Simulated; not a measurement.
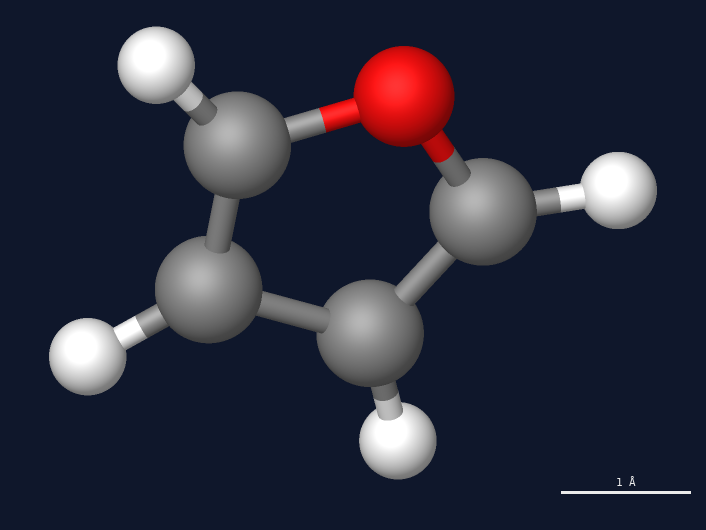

The picture shows a molecular structure as a ball-and-stick model. Colours: carbon grey, oxygen red, hydrogen white.

What does the picture show?

It has 9 atoms: 4 carbon, 4 hydrogen and 1 oxygen (C₄H₄O). All atoms lie on one plane. Coordination: 4 C trigonal planar; 1 O bent.

The parts below concern this one geometry. Atoms keep their numbers from picture to picture. Computed geometry: PBE0-D4/def2-TZVP optimisation. No frequency run is at hand to confirm it as a minimum.

**Shape**

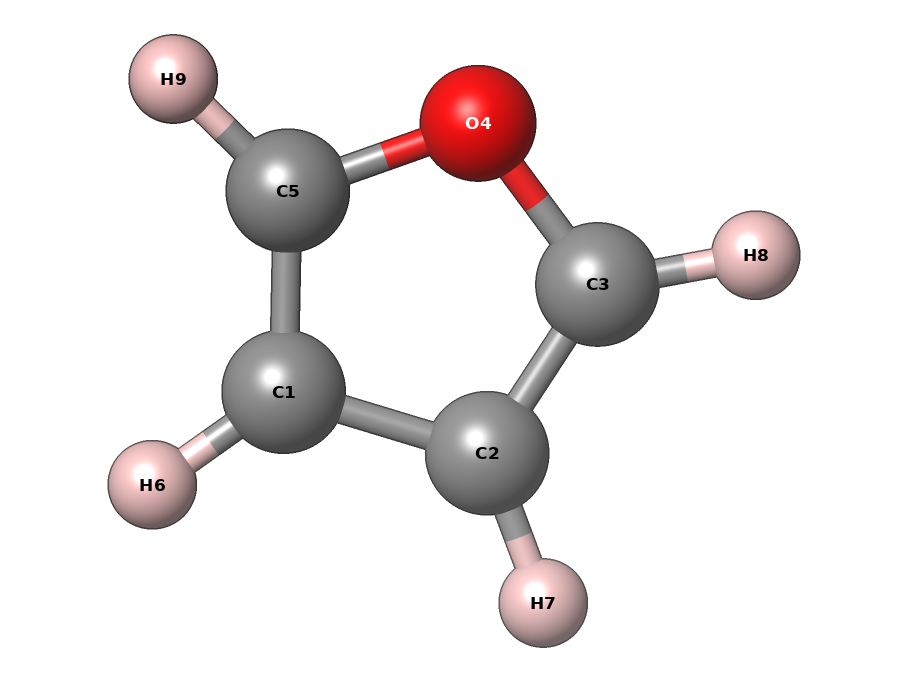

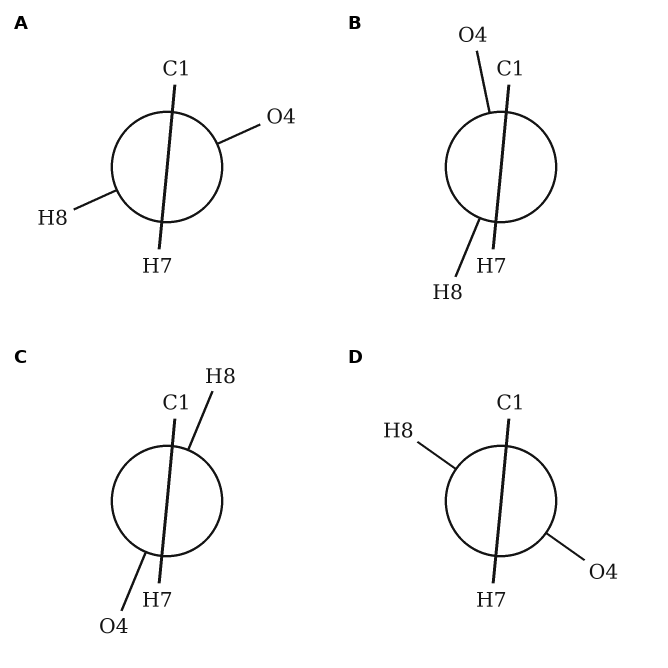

Atoms fade into the background with distance from the viewer. Bonds that would overlap in a projection are set slightly apart. No frequency run is at hand to confirm it as a minimum.

Which Newman projection shows the view along C2–C3, with C2 in front?

B. The torsion angle C1–C2–C3–O4 is 0°, synperiplanar (eclipsed).

**Electronic properties**

No frequency run is at hand to confirm it as a minimum. Properties computed with RKS PBE0-D4/def2-TZVPPD.

Computed properties:

- HOMO energy (Kohn–Sham orbital): −6.69 eV
- LUMO energy (Kohn–Sham orbital): 0.19 eV
- HOMO–LUMO gap: 6.88 eV
- dispersion correction: −14.1 kJ/mol

**Charges**

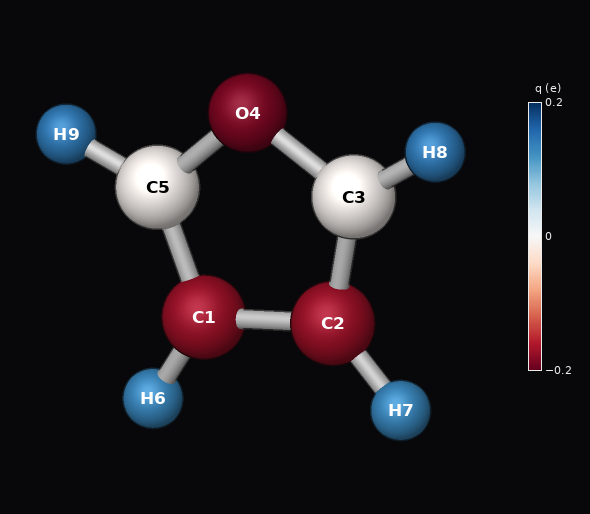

Atoms are coloured by their Mulliken charges. No frequency run is at hand to confirm it as a minimum. Method: RKS PBE0-D4/def2-TZVP.

Give the Mulliken charges atom by atom.

```csv
atom,value (e)
C1,−0.17
C2,−0.17
C3,−0.01
O4,−0.19
C5,−0.01
H6,0.13
H7,0.13
H8,0.14
H9,0.14
```

**Dipole moment**

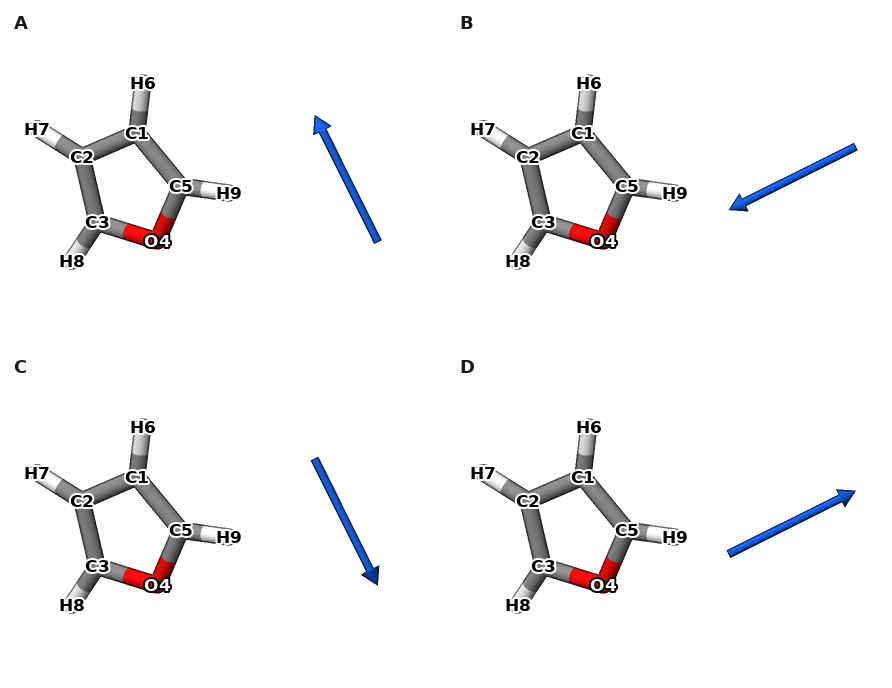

The same molecule four times, each with an arrow. No frequency run is at hand to confirm it as a minimum. Level of theory: RKS PBE0-D4/def2-TZVP.

Which arrow points along the dipole moment, from the negative to the positive end?

A. The dipole moment is 0.57 D; it points from the side of O4 to the side of H6, H7 (the outermost atoms at the two ends).

Mulliken values depend strongly on the basis set and can even reverse the polarity of a bond.

Wall times with 9 atoms in the input: PBE0-D4/def2-TZVPPD, 4 s; PBE0-D4/def2-TZVP relaxation, 17 s. They ran on 2 threads of AMD EPYC 7R13. Launch command: `dft run in.yaml --threads 2 --pin off --events-out ev --progress --plain --max-ram 32768MiB --backend cpu`. This isn't a like-for-like benchmark. The hosts were shared, and the program was a development build.
